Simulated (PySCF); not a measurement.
**C$_{3}$H$_{8}$OSSi: density, localisation and related maps**

Input

```
{"job": {"kind": "nmr", "xc": "PBE", "basis": "pcSseg-1", "every": 2, "pop": false}, "charge": 0, "multiplicity": 1}
O     -1.685569     1.221098     1.687522
S     -1.516827     0.852216     0.278661
C     -1.047611    -0.961345     0.275719
C      0.448456    -1.212953     0.230008
Si     1.208554     0.126150    -0.884494
C      0.140655     1.534121    -0.202765
H     -1.525725    -1.380844     1.159452
H     -1.533509    -1.359917    -0.615429
H      0.642842    -2.232384    -0.101005
H      0.860980    -1.123829     1.236884
H      0.913775    -0.103874    -2.302224
H      2.635169     0.328812    -0.643466
H     -0.059495     2.334684    -0.909465
H      0.546354     1.976415     0.703639
```

Run with:

```sh
OMP_NUM_THREADS=1 python ens_run.py task.json out
```

Geometry: GFN2-xTB, coordinate held.

Method: PBE/pcSseg-1, SCF density, gas phase, non-relativistic (PySCF).

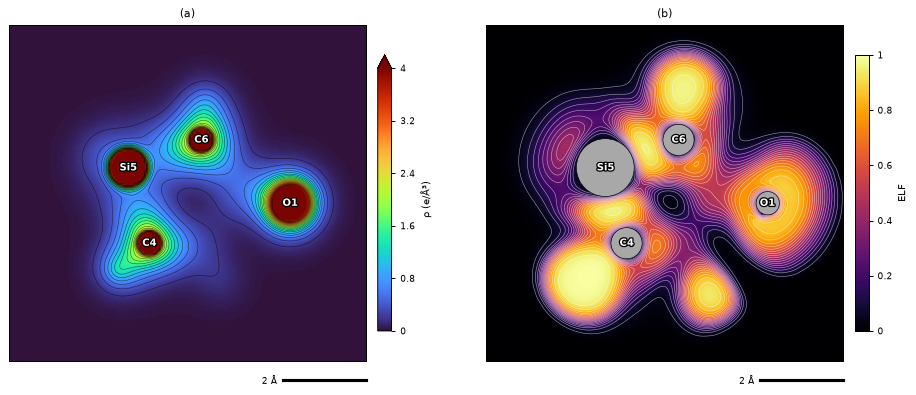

Figure 1. (a) total electron density; (b) ELF on the plane of atoms C4, Si5 and C6. Grey discs cover the atomic cores in the ELF map.

Describe what can be read from this map.

Answer.
- The section cuts through O, C and Si sites.
- C–Si (1.89 Å): ρ at the midpoint is about 0.9 e/Å³; the ELF peaks at about 0.95 between the atoms: a shared electron pair.
- The ELF also peaks beside O1, away from the bonds: lone-pair regions.

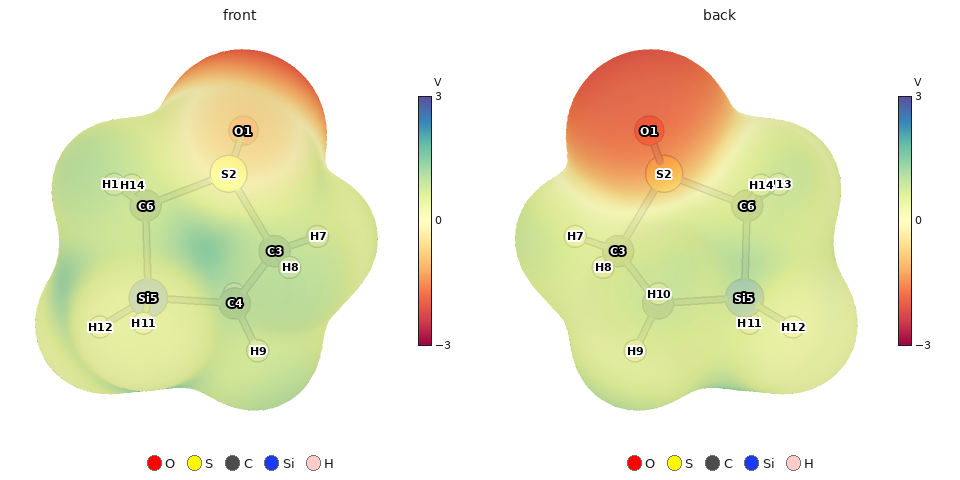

Figure 2. The electrostatic potential painted on the density surface at 0.002 e/bohr³, seen from the front and from behind; red is negative and blue positive.

Describe the electrostatic potential map.

Answer. The most negative region (about −2.0 V) lies over O1, the most positive (about +1.4 V) over S2 and Si5. O1 is a likely acceptor of a hydrogen bond.

Time and hardware: the PBE/pcSseg-1 NMR shielding run behind this (14 atoms in its input) took 30 s of wall time on one thread of Arm Neoverse V1, with a peak memory of 0.62 GiB. The host was shared with other jobs.
